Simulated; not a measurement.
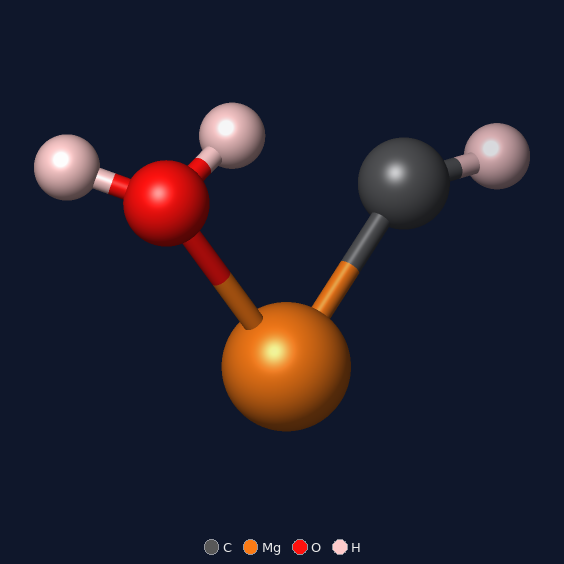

State: neutral, doublet. The computed structure is the end point of a PBE0-D4/def2-TZVP optimisation. No frequency run is at hand to confirm it as a minimum. Method: UKS PBE0-D4/def2-TZVPP.

Estimate the HOMO energy (Kohn–Sham orbital).

−4.64 eV.

What is the ⟨S²⟩ of the determinant?

1.534.

The determinant isn't a pure spin state (⟨S²⟩ up to 1.53).

Time and hardware: the PBE0-D4/def2-TZVPP run behind this (6 atoms in its input) took 9 s on 2 threads of Arm Neoverse V2. The host was shared, and the program was a development build.
